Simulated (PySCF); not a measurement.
System: C$_{5}$H$_{5}$AlF$_{3}$N (Al(py)F3).

Input

```
{"job": {"kind": "nmr", "xc": "PBE0", "basis": {"default": "pcSseg-1", "Al": "pcSseg-2"}}, "charge": 0, "multiplicity": 1}
Al    -0.004260     0.013312    -2.534294
N     -0.000686     0.001750    -0.553748
C      1.024332     0.544359     0.116669
C      1.049615     0.568806     1.504088
C     -0.014089     0.000263     2.202180
C     -1.063320    -0.581445     1.493373
C     -1.018345    -0.567079     0.106382
H      1.832243     0.947879    -0.498956
H      1.895173     1.020779     2.024493
H     -0.021884     0.004288     3.294800
H     -1.906150    -1.048516     2.004787
H     -1.790350    -1.022786    -0.518772
F      1.647797    -0.025412    -2.805466
F     -0.745311     1.434128    -2.996832
F     -0.917526    -1.366446    -2.794714
```

Launched as:

```sh
OMP_NUM_THREADS=1 python probes_run.py task.json out
```

Geometry: PBE0-D3(BJ)/def2-SVP.

All numbers below come from PBE0/pcSseg-1 Al:pcSseg-2, SCF density, gas phase, non-relativistic in PySCF.

### What will maps of the electron density and electron localisation function show?

C–N (1.34 Å): ρ is about 2.4 e/Å³ halfway; the ELF peaks at about 0.90 between the atoms, as expected for localised, covalent bonding.
C–C (1.39 Å): ρ is about 2.1 e/Å³ halfway; the ELF peaks at about 0.95 between the atoms: a covalent bond.
Al–N (1.98 Å): the density is about 0.6 e/Å³ at the midpoint; the ELF peaks at about 0.95 between the atoms, as expected for a polar covalent bond.
C–H (1.09 Å): ρ at the midpoint is about 2 e/Å³; the ELF climbs to about 1 towards the hydrogen, as it does in any bond to H; a covalent bond by its length.

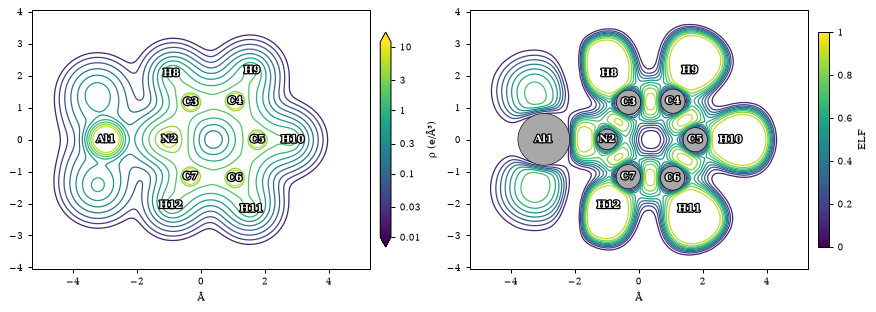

Computed electron density and electron localisation function on the plane of atoms C6, C5 and H10, in this order. Grey discs cover the atomic cores in the ELF map. 

Run time: the PBE0/pcSseg-1 Al:pcSseg-2 NMR shielding run behind this (15 atoms in its input) took 45 s of wall time on one thread of Arm Neoverse V1, with a peak memory of 1.1 GiB. The host was shared, so the time is rough.
